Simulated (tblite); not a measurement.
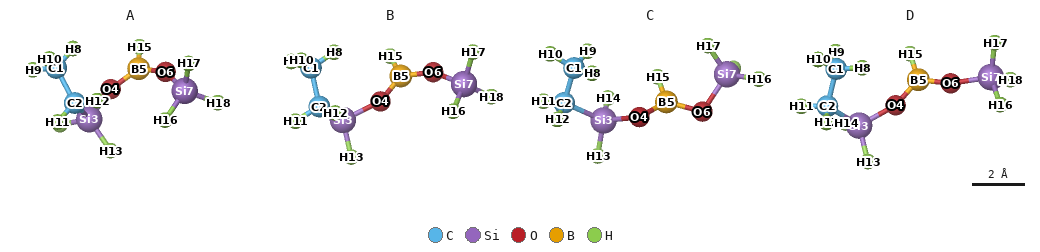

4 geometries from one relaxation of C$_{2}$H$_{11}$BO$_{2}$Si$_{2}$, in shuffled order. Style: ball-and-stick. Shown at a tilt.

The calculation used GFN2-xTB geometry optimisation, gas phase (tblite). 

### Put them in the order of the run, from the start to the converged end.

C, D, B, A. They are steps 0, 78, 156, 238, at +187.8 kJ/mol, +15.7 kJ/mol, +7.76 kJ/mol relative to the last. Over 238 geometry steps the energy falls by 187.8 kJ/mol. The atom that moves furthest after the best rigid fit is H16 (3.30 Å). Largest moves by element: H 3.30 Å, O 2.38 Å, B 1.87 Å, Si 1.33 Å, C 1.28 Å. Near-neighbour distances that change, for instance: Si3–B5 2.531 → 2.846 Å, O4–B5 1.449 → 1.332 Å, O6–Si7 1.724 → 1.614 Å, B5–O6 1.439 → 1.331 Å. Bond angles that change, for instance: Si3–O4–B5 106.0° → 148.8°, B5–O6–Si7 108.3° → 150.4°, O4–Si3–H14 110.0° → 101.8°. Groups turn about Si3–O4 by about 160°, O6–Si7 by about 145°, O4–B5 by about 145°. Cost: 2.9 s on 1 thread of Arm Neoverse N1, with other jobs on the host.
